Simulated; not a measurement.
**Gd$_{2}$SO$_{2}$: single-point calculation (part 1 of 2)**

The run: single-point calculation of Gd$_{2}$SO$_{2}$ (P-3m1, 20 atoms in the cell). Method and program: DFT, PBEsol, plane waves, PAW, spin-polarised.

The structure was built on a prototype by a generator; it need not be a known phase.

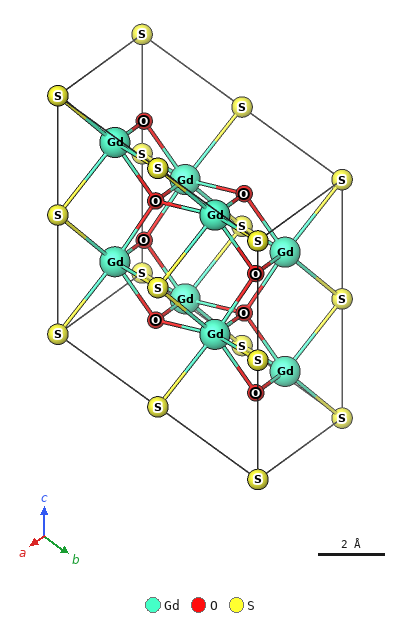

**Figure 1.** The input geometry (ball-and-stick view of the cell of the calculation, seen slightly off an axis). An atom can appear more than once, as a periodic image.

## Input
```yaml
crystal:
  lattice:
    - [0.0, 0.0, -6.5947393517]
    - [3.8178916397, -6.6127822977, 0.0]
    - [-7.6357832793, 0.0, 0.0]
  atoms:
    - { symbol: Gd, position: [0.7192610977, 0.1666666667, 0.3333333333], spin: -7.46 }
    - { symbol: Gd, position: [0.7192610977, 0.6666666667, 0.3333333333], spin: -7.46 }
    - { symbol: Gd, position: [0.7192610977, 0.1666666667, 0.8333333333], spin: -7.46 }
    - { symbol: Gd, position: [0.7192610977, 0.6666666667, 0.8333333333], spin: 7.46 }
    - { symbol: Gd, position: [0.2807389023, 0.3333333333, 0.1666666667], spin: 7.46 }
    - { symbol: Gd, position: [0.2807389023, 0.8333333333, 0.1666666667], spin: 7.46 }
    - { symbol: Gd, position: [0.2807389023, 0.3333333333, 0.6666666667], spin: -7.46 }
    - { symbol: Gd, position: [0.2807389023, 0.8333333333, 0.6666666667], spin: 7.46 }
    - { symbol: O, position: [0.3705236764, 0.1666666667, 0.3333333333] }
    - { symbol: O, position: [0.3705236764, 0.6666666667, 0.3333333333] }
    - { symbol: O, position: [0.3705236764, 0.1666666667, 0.8333333333] }
    - { symbol: O, position: [0.3705236764, 0.6666666667, 0.8333333333] }
    - { symbol: O, position: [0.6294763236, 0.3333333333, 0.1666666667] }
    - { symbol: O, position: [0.6294763236, 0.8333333333, 0.1666666667] }
    - { symbol: O, position: [0.6294763236, 0.3333333333, 0.6666666667] }
    - { symbol: O, position: [0.6294763236, 0.8333333333, 0.6666666667] }
    - { symbol: S, position: [1.0, 0.5, 0.5] }
    - { symbol: S, position: [1.0, 1.0, 0.5] }
    - { symbol: S, position: [1.0, 0.5, 1.0] }
    - { symbol: S, position: [1.0, 1.0, 1.0] }
basis:
  ecutwfc: "250 eV"
  xc_grid: 2
kpoints:
  mp_grid: { grid: [2, 2, 2], shift: [0.0, 0.0, 0.0] }
hamiltonian:
  xc: pbesol
scf:
  occupations: { method: gaussian, width: 0.02 }
  lower_state_search: "off"
output:
  forces: true
  eigenvalues: true
  stress: true
magnetization:
  spin_polarized: true
```

Launch command:
```bash
dft run input.yaml --threads 8 --pin off --max-ram 14336MiB --backend cpu --events-out ev --progress --plain --runs-dir out
```

## The program's output
```
Warning: basis.ecutwfc = 250 eV is below the records' recommended 420 eV, and the density's cutoff is lower with it unless basis.ecutrho_ratio is high enough to keep the records' density cutoff: compare with a run at a higher cutoff
Engine: dft, x86_64-unknown-linux-gnu
Pseudopotentials: kind: paw
Pseudopotential: Gd, paw, valence charge 18, recommended cutoff 420 eV (normal), Gd.paw
Pseudopotential: O, paw, valence charge 6, recommended cutoff 420 eV (normal), O.paw
Pseudopotential: S, paw, valence charge 6, recommended cutoff 420 eV (normal), S.paw
Functional definition: PBEsol
  exchange = pbesol_x
  correlation = pbesol_c
Crystal: 20 atoms, lattice volume = 332.993 Å³
Basis set: ecut = 250 eV, 2945 PW (Γ), exchange–correlation on 72×80×80 points (8 copies of the dense FFT grid, shifted against one another)
Bands: 166, of which v1, the nominal top of the filled ones, is band 108 counted from 1 (107 counted from 0)
Symmetry: 2 space group operations
Space group: Cm (ITA 8), of the structure as read, at distance tolerance 6.9e-5 Å
Magnetic group: BNS 12.60 (UNI 67), of the structure as read, at distance tolerance 6.9e-5 Å
k-points: 6 of 8
Non-local potential: Gd, projectors of the file, l = 0: 3, l = 1: 2, l = 2: 2, l = 3: 3
Non-local potential: O, projectors of the file, l = 0: 2, l = 1: 2, l = 2: 1
Non-local potential: S, projectors of the file, l = 0: 2, l = 1: 2, l = 2: 2
PAW form: soft (Blöchl's): semilocal exchange-correlation on the pseudo side does not see the compensation charge
PAW frozen core: Gd, regenerated for the run's functional, and the local potential with it (the file was generated under x = pbe(κ = 0.804, μ = 0.2195149727645171), c = pbe(β = 0.06672455060314922))
PAW frozen core: O, regenerated for the run's functional, and the local potential with it (the file was generated under x = pbe(κ = 0.804, μ = 0.2195149727645171), c = pbe(β = 0.06672455060314922))
PAW frozen core: S, regenerated for the run's functional, and the local potential with it (the file was generated under x = pbe(κ = 0.804, μ = 0.2195149727645171), c = pbe(β = 0.06672455060314922))
PAW one-centre angular grid: Gd, 590 points (default); XC on 64 Gauss nodes
PAW one-centre angular grid: O, 110 points (default); XC on 64 Gauss nodes
PAW one-centre angular grid: S, 110 points (default); XC on 64 Gauss nodes
Initial density: superposition of atomic densities (chi_scale 0.1, normalization cell, long waves kept (reshape's long-wave potential 0.26 eV rms))
Starting moments: Σ|m| = 59.68 μB on 8 of 20 sites
Starting magnetic order: antiferromagnet; an inversion exchanges its spin sublattices: spin-degenerate at every k-point
Initial wavefunctions: pseudopotential atomic-orbital guess
Functional: x = pbesol(κ = 0.804, μ = 0.12345679012345678), c = pbesol(β = 0.046)
SCF iter   1: F=—  HF=-81851.672745 eV  |F-HF|=—  |Δ(HF+E_count)|=         —  Δρ=2.10e-1 (↑2.10e-1 ↓2.10e-1)  dr2=6.35e1  dr2_m=1.22e2  M=0.000 μB ∫|m|=55.404 μB  β_m=1.00  ethr=3.10e-3  ⟨swp⟩=5.8  Hψ=7289  notcnv=0  defer=130
preconditioner: auto → Resta (q_TF=auto, 2.538 Å⁻¹)  ε∞=7.5  [insulator: Δε(μ)=0.638 eV  Ē_g=11.279 eV  σ=0.020 eV  W_gap=1.00  n_scr=94 (ndim 8)  ℏωp=28.8 eV  f_vac=0.000  D(μ)=0.00/eV (n_scr^D=0)  ε∞_Penn≈7.5]
spin=Collinear: Resta preconditioning applied to the charge; magnetization (m = ρ↑ − ρ↓) channel mixes plain (no charge-response kernel on spin).
SCF iter   2: F=—  HF=-81824.377517 eV  |F-HF|=—  |Δ(HF+E_count)|=    2.73e1  Δρ=3.96e-2 (↑3.96e-2 ↓3.95e-2)  dr2=7.04e0  dr2_m=3.26e0  M=0.000 μB ∫|m|=55.645 μB  β_m=1.00  ethr=3.10e-3  ⟨swp⟩=2.0  Hψ=3924  notcnv=0  defer=360
SCF iter   3: F=—  HF=-81837.574339 eV  |F-HF|=—  |Δ(HF+E_count)|=    1.32e1  Δρ=1.45e-2 (↑1.45e-2 ↓1.45e-2)  dr2=3.84e0  dr2_m=1.97e-2  M=0.000 μB ∫|m|=55.067 μB  β_m=1.00  ethr=3.10e-3  ⟨swp⟩=2.0  Hψ=3876  notcnv=0  defer=360
SCF iter   4: F=—  HF=-81849.668823 eV  |F-HF|=—  |Δ(HF+E_count)|=    1.21e1  Δρ=9.09e-3 (↑9.08e-3 ↓9.09e-3)  dr2=1.45e0  dr2_m=3.95e-2  M=0.000 μB ∫|m|=55.148 μB  β_m=1.00  ethr=1.78e-3  ⟨swp⟩=2.0  Hψ=3216  notcnv=0  defer=360
SCF iter   5: F=—  HF=-81854.752122 eV  |F-HF|=—  |Δ(HF+E_count)|=    5.08e0  Δρ=5.17e-3 (↑5.17e-3 ↓5.16e-3)  dr2=2.15e-1  dr2_m=2.98e-2  M=0.000 μB ∫|m|=55.442 μB  β_m=1.00  ethr=6.71e-4  ⟨swp⟩=2.0  Hψ=3912  notcnv=0  defer=372
SCF iter   6: F=—  HF=-81857.343185 eV  |F-HF|=—  |Δ(HF+E_count)|=    2.59e0  Δρ=2.59e-3 (↑2.58e-3 ↓2.59e-3)  dr2=9.45e-2  dr2_m=4.24e-4  M=0.000 μB ∫|m|=55.464 μB  β_m=1.00  ethr=9.98e-5  ⟨swp⟩=2.0  Hψ=3240  notcnv=0  defer=372
SCF iter   7: F=—  HF=-81858.828743 eV  |F-HF|=—  |Δ(HF+E_count)|=    1.49e0  Δρ=1.06e-3 (↑1.06e-3 ↓1.06e-3)  dr2=1.23e-2  dr2_m=6.97e-4  M=0.000 μB ∫|m|=55.447 μB  β_m=0.30  ethr=4.38e-5  ⟨swp⟩=2.0  Hψ=3240  notcnv=0  defer=372
Mixer restart at iter 7: flushing history
spin-set hold released at iteration 7 (site moments contracting): the magnetisation degrees of freedom join the quasi-Newton model from the next iteration; the mixer history was flushed
SCF iter   8: F=—  HF=-81859.545711 eV  |F-HF|=—  |Δ(HF+E_count)|=   7.17e-1  Δρ=7.01e-4 (↑7.01e-4 ↓7.01e-4)  dr2=5.92e-3  dr2_m=4.96e-4  M=0.000 μB ∫|m|=55.485 μB  β_m=0.65  ethr=5.70e-6  ⟨swp⟩=2.0  Hψ=3912  notcnv=0  defer=372
SCF iter   9: F=—  HF=-81860.270342 eV  |F-HF|=—  |Δ(HF+E_count)|=   7.25e-1  Δρ=1.57e-3 (↑1.57e-3 ↓1.57e-3)  dr2=2.49e-2  dr2_m=1.32e-3  M=0.000 μB ∫|m|=55.469 μB  β_m=0.52  ethr=2.74e-6  ⟨swp⟩=2.0  Hψ=3240  notcnv=0  defer=372
SCF iter  10: F=—  HF=-81860.263658 eV  |F-HF|=—  |Δ(HF+E_count)|=   6.68e-3  Δρ=3.02e-4 (↑3.02e-4 ↓3.02e-4)  dr2=7.12e-4  dr2_m=2.00e-4  M=0.000 μB ∫|m|=55.514 μB  β_m=0.74  ethr=2.74e-6  ⟨swp⟩=2.2  Hψ=3180  notcnv=0  defer=372
SCF iter  11: F=—  HF=-81860.263779 eV  |F-HF|=—  |Δ(HF+E_count)|=   1.21e-4  Δρ=1.39e-4 (↑1.39e-4 ↓1.39e-4)  dr2=2.20e-4  dr2_m=3.52e-5  M=0.000 μB ∫|m|=55.511 μB  β_m=0.87  ethr=3.29e-7  ⟨swp⟩=1.5  Hψ=2494  notcnv=0  defer=372
SCF iter  12: F=—  HF=-81860.263850 eV  |F-HF|=—  |Δ(HF+E_count)|=   7.16e-5  Δρ=3.64e-5 (↑3.64e-5 ↓3.62e-5)  dr2=3.65e-5  dr2_m=2.78e-7  M=0.000 μB ∫|m|=55.511 μB  β_m=0.93  ethr=1.02e-7  ⟨swp⟩=2.0  Hψ=2423  notcnv=0  defer=372
SCF iter  13: F=—  HF=-81860.263417 eV  |F-HF|=—  |Δ(HF+E_count)|=   4.33e-4  Δρ=2.11e-5 (↑2.11e-5 ↓2.04e-5)  dr2=5.41e-6  dr2_m=1.70e-7  M=0.000 μB ∫|m|=55.512 μB  β_m=0.86  ethr=1.69e-8  ⟨swp⟩=2.0  Hψ=2820  notcnv=0  defer=372
SCF iter  14: F=—  HF=-81860.263417 eV  |F-HF|=—  |Δ(HF+E_count)|=   5.57e-7  Δρ=1.18e-5 (↑1.11e-5 ↓1.18e-5)  dr2=1.48e-6  dr2_m=8.52e-8  M=0.000 μB ∫|m|=55.511 μB  β_m=0.85  ethr=2.50e-9  ⟨swp⟩=2.0  Hψ=2818  notcnv=0  defer=372
SCF iter  15: F=—  HF=-81860.263416 eV  |F-HF|=—  |Δ(HF+E_count)|=   1.23e-7  Δρ=4.84e-6 (↑4.84e-6 ↓4.58e-6)  dr2=2.69e-7  dr2_m=9.54e-9  M=0.000 μB ∫|m|=55.511 μB  β_m=0.75  ethr=6.83e-10  ⟨swp⟩=2.0  Hψ=2790  notcnv=0  defer=372
SCF iter  16: F=-81860.263416 eV  HF=-81860.263416 eV  |F-HF|=1.34e-8  |Δ(HF+E_count)|=   6.34e-8  Δρ=1.45e-6 (↑1.43e-6 ↓1.45e-6)  dr2=2.02e-8  dr2_m=3.82e-10  M=0.000 μB ∫|m|=55.511 μB  ethr=4.63e-11  ⟨swp⟩=10.2  Hψ=8241  notcnv=0
SCF 1 converged in 16 iterations: F = -81860.263416 eV  dr2 = 2.02e-8
  greatest PAW one-centre occupation: 1.009 electrons in one spin orbital (limit 2), on the Gd atom at site 2 (counted from 0), in its partial waves of l = 0
```

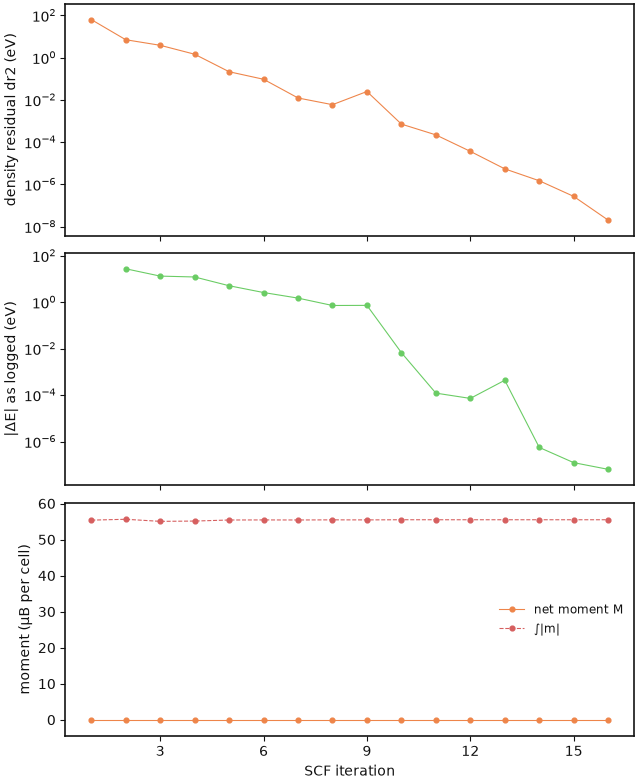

**Figure 2.** Convergence of the self-consistent field: density residual dr2, size of the energy change and magnetic moment against the SCF iteration. The residual comes down, with one marked jump up, by a factor of about 4, at step 9. The net moment stays at 0.0 μB per cell.

```
SCF converged after 16 iterations
Magnetization: 0.0000 μB (108.0000 up, 108.0000 down)
Absolute magnetization: 55.5139 μB (∫|ρ↑−ρ↓|, with the PAW one-centre terms)
Spin contamination: 28.0011 ħ² per cell (⟨S²⟩ above its minimum at these occupations)
Per-site moments (μB) at R_I (Å): [(-6.7630368859161125, 0.9414906035654497), (-6.76226658365196, 0.9414906035654502), (-6.7630368859161125, 0.9414906035654501), (6.761448924025568, 0.9414906035654502), (6.762266736209014, 0.9414906035654497), (6.76303722120077, 0.9414906035654502), (-6.761448830614057, 0.9414906035654501), (6.763037221200771, 0.9414906035654502), (-0.00035782670314170686, 0.9414906035654497), (0.014168035779277303, 0.9414906035654502), (-0.00035782670314265077, 0.9414906035654501), (0.01321391533909807, 0.9414906035654502), (-0.014168198207960144, 0.9414906035654497), (0.0003576937204286297, 0.9414906035654502), (-0.013214057318971843, 0.9414906035654501), (0.0003576937204279374, 0.9414906035654502), (-9.847741847285438e-8, 1.1874303171426646), (-0.012167108498456394, 1.1874303171426646), (-9.847741725189487e-8, 1.1874303171426646), (0.012166870376803647, 1.1874303171426646)]
Free energy (F): -81860.263416 eV
Harris-Foulkes:  -81860.263416 eV  (|F-HF|=1.34e-8)
Internal energy: -81860.263416 eV  (E = F + TS)
E sigma→0 (E₀):  -81860.263416 eV
Fermi energy:    11.771286 eV
--- Per-component energies (eV) ---
  E_band       = 93.674724
  E_kinetic    = 5146.582036
  E_local      = -20117.900142  (includes V_loc(G=0)·N_el)
  E_nonlocal   = 2963.006804
  E_hartree    = 8374.301746
  E_xc         = -2855.268434
  E_vxc        = -3161.603094  (∫ρ·V_xc dr)
  E_paw        = -54464.551021  (= ΣΔE_a)
  E_vpaw       = -1485.131455  (= ΣTr[D̂ρ^β])
  E_aug_tail   = 0.104530  (compensation charges beyond the density's cutoff)
  E_ewald      = -20912.358403
  E_core_change = 5.819467  (= ΣΔE_core)
  E_smearing   = -0.000000  (= −TS)
  E_closure    = 0.000000  (closes the sum)
  Σ components = -81860.263416   (vs F -81860.263416, Δ=0.00e0)
--- Forces (eV/Å), atoms counted from 1 ---
  atom   1  Gd     0.00991648     0.00451427    -0.00699419
  atom   2  Gd    -0.00000000     0.00102487     0.01076887
  atom   3  Gd    -0.00991648     0.00451427    -0.00699419
  atom   4  Gd    -0.00000000     0.00832937    -0.01160272
  atom   5  Gd     0.00000000    -0.00102730    -0.01076722
  atom   6  Gd    -0.00991705    -0.00451217     0.00699333
  atom   7  Gd     0.00000000    -0.00833108     0.01160315
  atom   8  Gd     0.00991705    -0.00451217     0.00699333
  atom   9  O      0.00014320    -0.00119678    -0.01602432
  atom  10  O     -0.00000000     0.00111920    -0.01579119
  atom  11  O     -0.00014320    -0.00119678    -0.01602432
  atom  12  O      0.00000000    -0.00003822    -0.01639258
  atom  13  O      0.00000000    -0.00111913     0.01579062
  atom  14  O     -0.00014341     0.00119660     0.01602423
  atom  15  O     -0.00000000     0.00003853     0.01639247
  atom  16  O      0.00014341     0.00119660     0.01602423
  atom  17  S     -0.00044553     0.00000040     0.00000047
  atom  18  S     -0.00000000     0.00478778    -0.00639591
  atom  19  S      0.00044553     0.00000040     0.00000047
  atom  20  S      0.00000000    -0.00478858     0.00639764
  max |Σ_I F_I| component: 2.16e-6 eV/Å
--- Stress (GPa, compression-positive) ---
        0.119150      -0.000000       0.000000
       -0.000000       0.123338      -0.005051
        0.000000      -0.005051      -0.196571
  P = ⅓ Tr σ = 0.0153 GPa (0.153 kbar)
--- Band table (eV; the first three rows and the last of 12) ---
```

Run time: the run behind this (20 atoms in its input) took 1.9 s (wall time) on 8 threads of AMD EPYC 9R45 (Zen 5), with a peak memory of 1.2 GiB. The host was shared, and the program was a development build.
